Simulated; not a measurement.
# Superlattices: AlGaAs2 by DFT and G0W0, part 2 of 4

How does the period move the gap in AlGaAs2, and do the levels of theory agree on it?

PBEsol, HSE06 and G0W0, plane waves, PAW. Known limits of the many-body steps: not at the basis limit; no spin-orbit coupling; coarse k mesh.

So far. Step 3 (AlGaAs2, (GaAs)1(AlAs)1 along [001]: G0W0): The gap on the mesh goes from 1.00 eV to 1.77 eV, a correction of +0.77 eV. Between the two edge states, bare exchange in place of the xc potential would open the gap by 5.66 eV, and correlation takes back 4.90 eV. Step 4 (AlGaAs2, (GaAs)1(AlAs)1 along [001]: HSE06): The gap stands +0.87 eV against PBEsol, and the conduction bottom moves to (0.000, 0.500, 0.500).

The structure was built from a prototype and need not be the compound's stable phase.

### 5. AlGaAs2, (GaAs)1(AlAs)1 along [001]: PBEsol+SOC

The many-body steps leave out spin-orbit coupling, so its effect is taken from a two-component run, with twice the bands.

This step: DFT, PBEsol with spin-orbit coupling, plane waves, PAW.

File input.yaml:

```yaml
crystal:
  lattice:
    - [4.0128705491, 0.0, 0.0]
    - [0.0, 4.012877171, 0.0]
    - [0.0, 0.0, 5.6530816987]
  atoms:
    - { symbol: Ga, position: [0.0, 0.0, 0.1248676123] }
    - { symbol: As, position: [0.5, 0.0, 0.3750789282] }
    - { symbol: Al, position: [0.5, 0.5, 0.6248220763] }
    - { symbol: As, position: [0.0, 0.5, 0.8746038701] }
kpoints:
  mp_grid: { grid: [6, 6, 4] }
  band_path:
    path:
      - [0.0, 0.0, 0.0]
      - [0.5, 0.0, 0.0]
      - [0.5, 0.5, 0.0]
      - [0.0, 0.5, 0.0]
      - [0.0, 0.0, 0.5]
      - [0.5, 0.0, 0.5]
      - [0.5, 0.5, 0.5]
      - [0.0, 0.5, 0.5]
    npoints: 1
hamiltonian:
  xc: pbesol
scf:
  occupations: { method: fermi_dirac, width: 0.02 }
  n_extra_bands: 10
magnetization:
  noncollinear: true
  spin_orbit: true
output:
  eigenvalues: true
  forces: true
  stress: true
```

The run is started by

```
$ dft run input.yaml --threads 3 --pin off --max-ram 92160MiB --backend cuda --events-out ev --progress --plain --runs-dir out --devices 1 --max-vram 13GiB  # rebuilt from the run's record
```

Numbers of over 12 decimals in the logs are rounded to 6 here.

The log of the run:

```text
[...]
GPUs: using 1 of 1 available (devices: 1).
[...]
non-collinear run that drives no moment, with spin-orbit: no starting moment large enough to seed its density (crystal.atoms[].spin), no starting occupations that ask for one, no magnetisation constraint and no magnetic field, so the semilocal B_xc is pinned to zero
[...]
GPU FFT provider: cuFFT
GPU libraries: cuBLAS 13.8.2, cuFFT 12.4.0, cuSOLVER 12.3.4
Crystal: 4 atoms, lattice volume = 91.032 Å³
Basis set: ecut = 420 eV, 1787 PW (Γ), exchange–correlation on 54×54×80 points (8 copies of the dense FFT grid, shifted against one another)
Bands: 56, of which v1, the nominal top of the filled ones, is band 46 counted from 1 (45 counted from 0)
Symmetry: 4 space group operations + 4 with time reversal
[...]
k-points: 48 of 144 (time reversal used)
[...]
--- Forces (eV/Å), atoms counted from 1 ---
  atom   1  Ga     0.00000000     0.00000000    -0.00195809
  atom   2  As     0.00000000     0.00000000    -0.00108829
  atom   3  Al     0.00000000     0.00000000     0.00164254
  atom   4  As     0.00000000     0.00000000     0.00140518
  max |Σ_I F_I| component: 1.34e-6 eV/Å
--- Stress (GPa, compression-positive) ---
       -0.005622       0.000000       0.000000
        0.000000      -0.006537       0.000000
        0.000000       0.000000      -0.006451
  P = ⅓ Tr σ = -0.0062 GPa (-0.062 kbar)
--- Band table (eV; the first three rows and the last of 48) ---
  k-point 0: bands = [... 42 lower, 7.1672, 7.1672, 7.1880, 7.1880, 8.0946, 8.0946, 8.4905, 8.4905, ... 6 higher]
  k-point 1: bands = [... 42 lower, 6.4329, 6.4329, 6.5950, 6.5950, 8.5383, 8.5383, 9.4244, 9.4244, ... 6 higher]
  k-point 2: bands = [... 42 lower, 5.6149, 5.6149, 5.7435, 5.7435, 9.0570, 9.0570, 9.4582, 9.4582, ... 6 higher]
  k-point 47: bands = [... 42 lower, 4.0010, 4.0010, 4.0144, 4.0144, 11.4874, 11.4874, 11.4999, 11.4999, ... 6 higher]
[key lines of the parts left out:]
SCF converged after 8 iterations
Magnetization: |M| = 0.0000 μB,  M = (+0.0000, +0.0000, +0.0000) μB
Free energy (F): -13895.592480 eV
Fermi energy:    7.636538 eV
```

The job ended after 10 s (1 × NVIDIA H100 80GB HBM3 (shared by 6 runs) with 3 threads of AMD EPYC 7R13 (Zen 3), shared host; peak memory 1 GiB; 17 s of CPU time).

Numbers from this step:

```
pressure             : -0.006203 GPa
gap                  : 0.9066 eV
valence top at       : Γ
conduction bottom at : Γ
least direct gap     : 0.9066 eV
```

The gap stands −0.10 eV against PBEsol.

### 6. AlGaAs2, (GaAs)2(AlAs)2 along [001]: PBEsol

This step: DFT, PBEsol, plane waves, PAW.

File input.yaml:

```yaml
crystal:
  lattice:
    - [4.0120320543, 0.0, 0.0]
    - [0.0, 4.0121092256, 0.0]
    - [0.0, 0.0, 11.3078709731]
  atoms:
    - { symbol: Ga, position: [0.0, 0.0, 0.0626570106] }
    - { symbol: As, position: [0.5, 0.0, 0.1872739723] }
    - { symbol: Ga, position: [0.5, 0.5, 0.3118804837] }
    - { symbol: As, position: [0.0, 0.5, 0.4369493004] }
    - { symbol: Al, position: [0.0, 0.0, 0.5619231125] }
    - { symbol: As, position: [0.5, 0.0, 0.6872612803] }
    - { symbol: Al, position: [0.5, 0.5, 0.8125963987] }
    - { symbol: As, position: [0.0, 0.5, 0.9375759023] }
kpoints:
  mp_grid: { grid: [6, 6, 2] }
  band_path:
    path:
      - [[0.0, 0.0, 0.0], [0.5, 0.0, 0.0], [0.5, 0.5, 0.0], [0.0, 0.5, 0.0], [0.0, 0.0, 0.0], [0.0, 0.0, 0.5], [0.5, 0.0, 0.5], [0.5, 0.5, 0.5], [0.0, 0.5, 0.5], [0.0, 0.0, 0.5]]
      - [[0.5, 0.0, 0.0], [0.5, 0.0, 0.5]]
      - [[0.0, 0.5, 0.0], [0.0, 0.5, 0.5]]
      - [[0.5, 0.5, 0.0], [0.5, 0.5, 0.5]]
    npoints: 10
hamiltonian:
  xc: pbesol
scf:
  occupations: { method: fermi_dirac, width: 0.02 }
  n_extra_bands: 6
output:
  eigenvalues: true
  forces: true
  stress: true
  write_density: true
  write_potential: true
  elf: true
  volumetric_format: npy
```

The log of the run:

```text
[...]
k-point 0: bands = [... 42 lower, 5.5777, 7.0991, 7.0992, 7.1007, 8.1678, 8.4304, 8.8958, 9.3795, ... 2 higher]
  k-point 1: bands = [... 42 lower, 6.3896, 6.3897, 6.6369, 6.6370, 8.4808, 8.7988, 9.3137, 9.3709, ... 2 higher]
  k-point 2: bands = [... 42 lower, 5.6760, 5.6951, 6.5137, 7.0100, 8.8167, 9.2986, 9.7720, 9.9837, ... 2 higher]
  k-point 31: bands = [... 42 lower, 4.2591, 4.2942, 4.3167, 4.3394, 9.2681, 9.4978, 9.5921, 9.8224, ... 2 higher]
[key lines of the parts left out:]
SCF converged after 8 iterations
Free energy (F): -27790.561196 eV
Fermi energy:    7.644878 eV
P = ⅓ Tr σ = -0.0044 GPa (-0.044 kbar)
```

Wall time 9.7 s (1 × NVIDIA H100 80GB HBM3 (shared by 6 runs) with 3 threads); peak memory 1.1 GiB; 12 s of CPU time.

Numbers from this step:

```yaml
pressure: -0.004392 GPa
gap: 1.067 eV
valence_top_at: Γ
conduction_bottom_at: Γ
least_direct_gap: 1.067 eV
```

The gap is direct, at Γ.

Electronic bands along the path, in eV, zero at the top of the highest nominally filled band:

```csv
point,band 43,band 44,band 45,band 46,band 47,band 48,band 49,band 50
Γ,-1.52,0.00,0.00,0.00,1.07,1.33,1.80,2.28
X,-0.98,-0.97,-0.97,-0.96,1.42,1.45,3.04,3.04
S,-2.42,-2.41,-2.41,-2.41,1.32,1.35,1.88,1.88
Y,-0.98,-0.97,-0.97,-0.96,1.42,1.45,3.04,3.04
Γ,-1.52,0.00,0.00,0.00,1.07,1.33,1.80,2.28
Z,-0.71,-0.71,-0.46,-0.46,1.38,1.70,2.21,2.27
U,-1.10,-1.06,-1.00,-0.98,2.16,2.22,2.76,2.79
R,-2.84,-2.81,-2.78,-2.76,2.17,2.40,2.49,2.72
T,-1.10,-1.06,-1.00,-0.98,2.16,2.22,2.76,2.79
Z,-0.71,-0.71,-0.46,-0.46,1.38,1.70,2.21,2.27
jump to X,-0.98,-0.97,-0.97,-0.96,1.42,1.45,3.04,3.04
U,-1.10,-1.06,-1.00,-0.98,2.16,2.22,2.76,2.79
jump to Y,-0.98,-0.97,-0.97,-0.96,1.42,1.45,3.04,3.04
T,-1.10,-1.06,-1.00,-0.98,2.16,2.22,2.76,2.79
jump to S,-2.42,-2.41,-2.41,-2.41,1.32,1.35,1.88,1.88
R,-2.84,-2.81,-2.78,-2.76,2.17,2.40,2.49,2.72
```

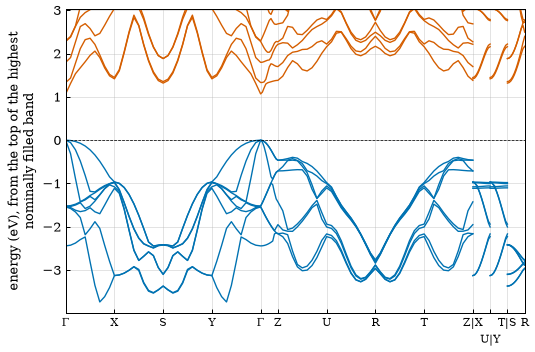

Electronic bands along the path; lines of filled and empty bands in two colours.

It takes space group P-4m2 (No. 115, tetragonal). Conventional cell: a = 4.012 Å, b = 4.012 Å, c = 11.308 Å, α = 90.00°, β = 90.00°, γ = 90.00°. Nearest to Ga lie 4 As at 2.45 Å. Nearest to As lie 4 Ga at 2.45 Å. Nearest to As lie 2 Al at 2.45 Å and 2 Ga at 2.45 Å. Nearest to Al lie 4 As at 2.45 to 2.46 Å. As has 4 Al at 2.46 Å nearest. It derives from GaAs. Farther neighbours are not listed.

The structure was relaxed with PBEsol.

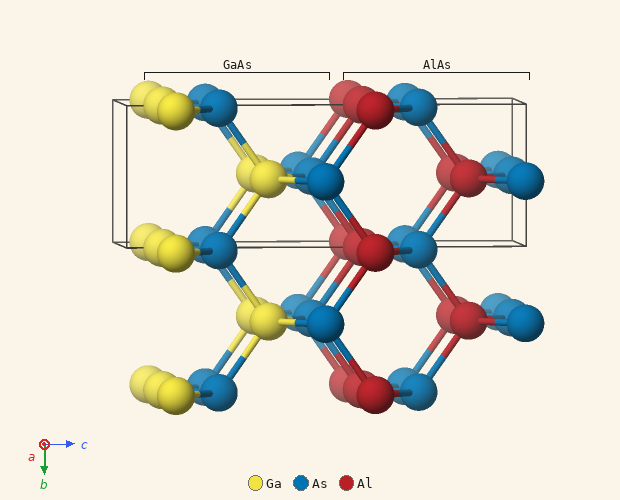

The cell of this member (gallium yellow, arsenic blue, aluminium red). 2×2×1 cells are drawn. Some periodic images of atoms are drawn too.

### 7. AlGaAs2, (GaAs)2(AlAs)2 along [001]: G0W0

This step: G0W0 on PBEsol, plane waves, PAW.

input.yaml, the sections that differ from step 6:

```yaml
kpoints:
  mp_grid: { grid: [4, 4, 2] }
scf:
  occupations: { method: fixed }
gw:
  n_empty_bands: 543
  ecut_chi: 120.0
  qp_bands: [v2, c2]
  qp_kpoints: band_edges
  screening: { model: contour_deformation }
# crystal, hamiltonian: as in step 6
# output: removed
```

The log of the run:

```text
[...]
GPUs: using 1 of 1 available (devices: 1).
[...]
GPU FFT provider: cuFFT
GPU libraries: cuBLAS 13.8.2, cuFFT 12.4.0, cuSOLVER 12.3.4
Crystal: 8 atoms, lattice volume = 182.020 Å³
Basis set: ecut = 420 eV, 3549 PW (Γ)
Bands: 56, of which v1, the nominal top of the filled ones, is band 46 counted from 1 (45 counted from 0)
Symmetry: 4 space group operations
[...]
k-points: 18 of 32
[...]
1    48      8.8035    -6.8147    -3.8163   -10.7253  0.7777     8.8979     8.8977  root
[...]
16    45      4.6971   -15.4246     1.9898   -12.8775  0.7349     4.1290     4.1399  root
    16    46      4.6971   -15.4246     1.9898   -12.8775  0.7349     4.1290     4.1399  root
    16    47      8.4211    -6.0593    -3.6978    -9.8222  0.7806     8.4864     8.4863  root
    16    48      8.4562    -6.1291    -3.7012    -9.8941  0.7809     8.5201     8.5200  root
[key lines of the parts left out:]
SCF converged after 7 iterations
Free energy (F): -27790.378942 eV
Fermi energy:    7.114847 eV
```

It took 60 s on 1 × NVIDIA H100 80GB HBM3 (shared by 6 runs) with 3 threads; peak memory 2.6 GiB; 1.7 min of CPU time.

Numbers from this step:

| Item | Value |
| --- | --- |
| bands summed | 589 |
| RPA ε∞ on this mesh (eigenvalues) | 17.23, 19.85, 19.85 |
| plane waves in the screening matrix | 529 |
| G0W0 gap on the mesh | 1.857 eV |
| k of the valence top | 0, 0, 0 |
| k of the conduction bottom | -0.5, -0.5, 0 |
| starting gap on the mesh | 1.062 eV |
| least direct G0W0 gap on the computed points | 1.899 eV |

The gap on the mesh goes from 1.06 eV to 1.86 eV, a correction of +0.80 eV, though a band edge has moved to another state.

### 8. AlGaAs2, (GaAs)2(AlAs)2 along [001]: HSE06

This step: DFT, HSE06, plane waves, PAW.

Edit input.yaml of step 7 so:

```diff
@@ -16,11 +16,19 @@
   mp_grid: { grid: [4, 4, 2] }
+  band_path:
+    path:
+      - [0.0, 0.0, 0.0]
+      - [0.5, 0.0, 0.0]
+      - [0.5, 0.5, 0.0]
+      - [0.0, 0.5, 0.0]
+      - [0.0, 0.0, 0.5]
+      - [0.5, 0.0, 0.5]
+      - [0.5, 0.5, 0.5]
+      - [0.0, 0.5, 0.5]
+    npoints: 1
 hamiltonian:
-  xc: pbesol
+  xc: hse06
 scf:
   occupations: { method: fixed }
-gw:
-  n_empty_bands: 543
-  ecut_chi: 120.0
-  qp_bands: [v2, c2]
-  qp_kpoints: band_edges
-  screening: { model: contour_deformation }
+  n_extra_bands: 6
+output:
+  eigenvalues: true
```

The log of the run:

```text
[...]
GPUs: using 1 of 1 available (devices: 1).
[...]
GPU FFT provider: cuFFT
GPU libraries: cuBLAS 13.8.2, cuFFT 12.4.0, cuSOLVER 12.3.4
Crystal: 8 atoms, lattice volume = 182.020 Å³
Basis set: ecut = 420 eV, 3549 PW (Γ)
Bands: 52, of which v1, the nominal top of the filled ones, is band 46 counted from 1 (45 counted from 0)
Symmetry: 4 space group operations
[...]
k-points: 18 of 32
[...]
Fermi energy:    6.810949 eV
[...]
--- Band table (eV; the first three rows and the last of 18) ---
  k-point 0: bands = [... 42 lower, 5.1479, 6.7865, 6.7866, 6.8109, 8.7911, 8.8998, 9.3633, 9.8464, ... 2 higher]
  k-point 1: bands = [... 42 lower, 6.0309, 6.0310, 6.3035, 6.3037, 8.9189, 9.2320, 9.8482, 9.8773, ... 2 higher]
  k-point 2: bands = [... 42 lower, 5.3873, 5.4083, 5.5679, 6.5449, 9.5372, 10.0230, 10.2133, 10.7124, ... 2 higher]
  k-point 17: bands = [... 42 lower, 3.7643, 3.7872, 3.8142, 3.8255, 9.7243, 9.9615, 10.0535, 10.2909, ... 2 higher]
[key lines of the parts left out:]
Free energy (F): -28075.686419 eV
```

Wall time 45 s (1 × NVIDIA H100 80GB HBM3 (shared by 6 runs) with 3 threads); peak memory 1.5 GiB.

Numbers from this step:

```
gap                  : 1.980 eV
valence top at       : Γ
conduction bottom at : Γ
least direct gap     : 1.980 eV
```

The gap stands +0.91 eV against PBEsol.

### 9. AlGaAs2, (GaAs)2(AlAs)2 along [001]: PBEsol+SOC

This step: DFT, PBEsol with spin-orbit coupling, plane waves, PAW.

Edit input.yaml of step 8 so:

```diff
@@ -15,3 +15,3 @@
 kpoints:
-  mp_grid: { grid: [4, 4, 2] }
+  mp_grid: { grid: [6, 6, 2] }
   band_path:
@@ -28,7 +28,12 @@
 hamiltonian:
-  xc: hse06
+  xc: pbesol
 scf:
-  occupations: { method: fixed }
-  n_extra_bands: 6
+  occupations: { method: fermi_dirac, width: 0.02 }
+  n_extra_bands: 12
+magnetization:
+  noncollinear: true
+  spin_orbit: true
 output:
   eigenvalues: true
+  forces: true
+  stress: true
```

The log of the run:

```text
[...]
GPUs: using 1 of 1 available (devices: 1).
[...]
GPU FFT provider: cuFFT
GPU libraries: cuBLAS 13.8.2, cuFFT 12.4.0, cuSOLVER 12.3.4
Crystal: 8 atoms, lattice volume = 182.020 Å³
Basis set: ecut = 420 eV, 3549 PW (Γ), exchange–correlation on 54×54×160 points (8 copies of the dense FFT grid, shifted against one another)
[...]
k-point 0: bands = [... 88 lower, 7.2033, 7.2033, 7.2043, 7.2043, 8.1693, 8.1693, 8.4303, 8.4303, ... 8 higher]
  k-point 1: bands = [... 88 lower, 6.5579, 6.5579, 6.7234, 6.7234, 8.4805, 8.4805, 8.7987, 8.7987, ... 8 higher]
  k-point 2: bands = [... 88 lower, 6.4739, 6.5217, 7.0241, 7.0291, 8.8124, 8.8203, 9.2905, 9.3074, ... 8 higher]
  k-point 31: bands = [... 88 lower, 4.3250, 4.3250, 4.3567, 4.3567, 9.2661, 9.2661, 9.4959, 9.4959, ... 8 higher]
[key lines of the parts left out:]
SCF converged after 9 iterations
Magnetization: |M| = 0.0000 μB,  M = (+0.0000, +0.0000, +0.0000) μB
Free energy (F): -27791.200390 eV
Fermi energy:    7.693478 eV
P = ⅓ Tr σ = -0.0098 GPa (-0.098 kbar)
```

Wall time 9.5 s (1 × NVIDIA H100 80GB HBM3 (shared by 6 runs) with 3 threads); peak memory 1.1 GiB; 12 s of CPU time.

Numbers from this step:

```yaml
pressure: -0.009797 GPa
gap: 0.9651 eV
valence_top_at: Γ
conduction_bottom_at: Γ
least_direct_gap: 0.9651 eV
```

The gap stands −0.10 eV against PBEsol.

### 10. AlGaAs2, (GaAs)3(AlAs)3 along [001]: PBEsol

This step: DFT, PBEsol, plane waves, PAW.

File input.yaml:

```yaml
crystal:
  lattice:
    - [4.0118683384, 0.0, 0.0]
    - [0.0, 4.0119111164, 0.0]
    - [0.0, 0.0, 16.9637748046]
  atoms:
    - { symbol: Ga, position: [0.0, 0.0, 0.0419003233] }
    - { symbol: As, position: [0.5, 0.0, 0.1250116697] }
    - { symbol: Ga, position: [0.5, 0.5, 0.2080744508] }
    - { symbol: As, position: [0.0, 0.5, 0.2911371925] }
    - { symbol: Ga, position: [0.0, 0.0, 0.3742439539] }
    - { symbol: As, position: [0.5, 0.0, 0.4576296887] }
    - { symbol: Al, position: [0.5, 0.5, 0.5409360475] }
    - { symbol: As, position: [0.0, 0.5, 0.6244841779] }
    - { symbol: Al, position: [0.0, 0.0, 0.7080708943] }
    - { symbol: As, position: [0.5, 0.0, 0.7916585459] }
    - { symbol: Al, position: [0.5, 0.5, 0.8752045984] }
    - { symbol: As, position: [0.0, 0.5, 0.9585108917] }
kpoints:
  mp_grid: { grid: [6, 6, 2] }
  band_path:
    path:
      - [[0.0, 0.0, 0.0], [0.5, 0.0, 0.0], [0.5, 0.5, 0.0], [0.0, 0.5, 0.0], [0.0, 0.0, 0.0], [0.0, 0.0, 0.5], [0.5, 0.0, 0.5], [0.5, 0.5, 0.5], [0.0, 0.5, 0.5], [0.0, 0.0, 0.5]]
      - [[0.5, 0.0, 0.0], [0.5, 0.0, 0.5]]
      - [[0.0, 0.5, 0.0], [0.0, 0.5, 0.5]]
      - [[0.5, 0.5, 0.0], [0.5, 0.5, 0.5]]
    npoints: 10
hamiltonian:
  xc: pbesol
scf:
  occupations: { method: fermi_dirac, width: 0.02 }
  n_extra_bands: 8
output:
  eigenvalues: true
  forces: true
  stress: true
  write_density: true
  write_potential: true
  elf: true
  volumetric_format: npy
```

The log of the run:

```text
[...]
GPUs: using 1 of 1 available (devices: 1).
[...]
GPU FFT provider: cuFFT
GPU libraries: cuBLAS 13.8.2, cuFFT 12.4.0, cuSOLVER 12.3.4
Crystal: 12 atoms, lattice volume = 273.036 Å³
Basis set: ecut = 420 eV, 5297 PW (Γ), exchange–correlation on 54×54×240 points (8 copies of the dense FFT grid, shifted against one another)
[...]
k-point 0: bands = [... 65 lower, 6.1983, 7.1068, 7.1174, 7.1175, 8.1832, 8.3773, 8.7490, 8.8414, ... 4 higher]
  k-point 1: bands = [... 65 lower, 6.6715, 6.6715, 6.9397, 6.9397, 8.3449, 8.6668, 8.9627, 9.0733, ... 4 higher]
  k-point 2: bands = [... 65 lower, 6.2934, 6.3705, 6.5684, 7.0279, 8.8039, 9.2037, 9.3077, 9.3469, ... 4 higher]
  k-point 31: bands = [... 65 lower, 4.4660, 4.4661, 4.4915, 4.4916, 8.8025, 8.8025, 9.1223, 9.1223, ... 4 higher]
[key lines of the parts left out:]
SCF converged after 8 iterations
Free energy (F): -41685.853221 eV
Fermi energy:    7.660012 eV
P = ⅓ Tr σ = -0.0043 GPa (-0.043 kbar)
```

It took 17 s on 1 × NVIDIA H100 80GB HBM3 (shared by 6 runs) with 3 threads; peak memory 1.2 GiB.

Numbers from this step:

```
pressure             : -0.004350 GPa
gap                  : 1.066 eV
valence top at       : Γ
conduction bottom at : Γ
least direct gap     : 1.066 eV
```

The gap is direct, at Γ.

The electronic bands at the labelled points (eV, zero at the top of the highest nominally filled band):

```csv
point,band 66,band 67,band 68,band 69,band 70,band 71,band 72,band 73
Γ,-0.92,-0.01,0.00,0.00,1.07,1.26,1.63,1.72
X,-1.07,-1.02,-0.99,-0.98,1.71,1.92,2.04,2.36
S,-2.44,-2.43,-2.43,-2.42,1.30,1.30,1.73,2.04
Y,-1.07,-1.02,-0.99,-0.98,1.71,1.92,2.04,2.36
Γ,-0.92,-0.01,0.00,0.00,1.07,1.26,1.63,1.72
Z,-0.45,-0.45,-0.18,-0.18,1.23,1.55,1.85,1.96
U,-1.00,-0.98,-0.97,-0.97,1.26,1.57,2.54,2.77
R,-2.65,-2.65,-2.63,-2.63,1.68,1.69,2.00,2.00
T,-1.00,-0.98,-0.97,-0.97,1.26,1.57,2.54,2.77
Z,-0.45,-0.45,-0.18,-0.18,1.23,1.55,1.85,1.96
jump to X,-1.07,-1.02,-0.99,-0.98,1.71,1.92,2.04,2.36
U,-1.00,-0.98,-0.97,-0.97,1.26,1.57,2.54,2.77
jump to Y,-1.07,-1.02,-0.99,-0.98,1.71,1.92,2.04,2.36
T,-1.00,-0.98,-0.97,-0.97,1.26,1.57,2.54,2.77
jump to S,-2.44,-2.43,-2.43,-2.42,1.30,1.30,1.73,2.04
R,-2.65,-2.65,-2.63,-2.63,1.68,1.69,2.00,2.00
```

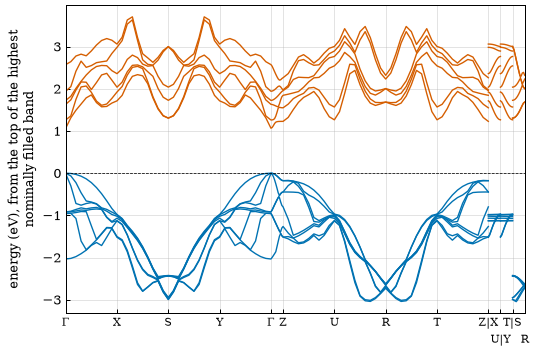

Electronic bands along the path; lines of filled and empty bands in two colours.

The cell holds 12 atoms: 3 Ga, 6 As and 3 Al. Its edges and angles: a = 4.012 Å, b = 4.012 Å, c = 16.964 Å, α = 90.0°, β = 90.0°, γ = 90.0°. It derives from GaAs. Regions: GaAs, 6 atoms (3 Ga and 3 As); AlAs, 6 atoms (3 Al and 3 As). The structure's axis is c.

The structure was relaxed with PBEsol.

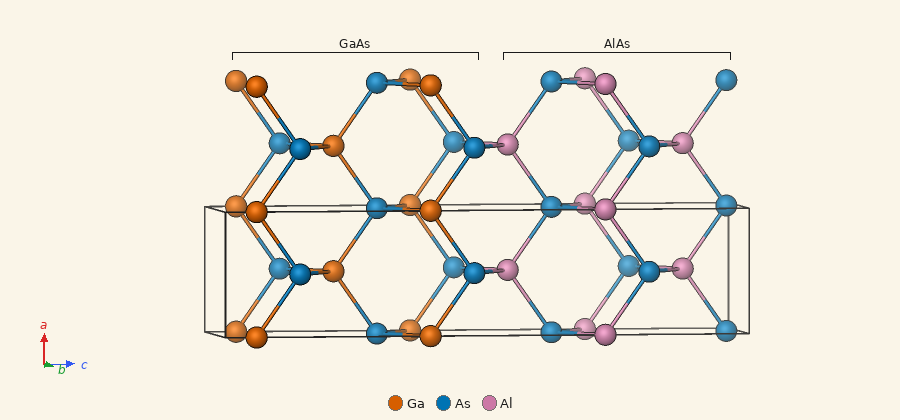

The cell of this member (gallium orange, arsenic blue, aluminium pink). 2×1×1 cells are drawn. Some periodic images of atoms are drawn too.

[end of part 2 of 4]

[Paths, hosts, dates, memory and timing lines, banners, echoed tables and standing remarks are left out of the program output.]

[Logs are printed without paths, hosts, clocks, repeated set-up lines and the standing remarks that a program may print on its own settings, such as how far it seeks lower states.]

[Runs of the session that timed out or met a known fault of the program may be left out.]

[Cells called generated may have been cut or substituted from an entry of the Crystallography Open Database or the Materials Project.]

[Hosts, paths, dates, database ids (printed as entryN), source tags and the programs' standing remarks are cut or masked in the printed files.]
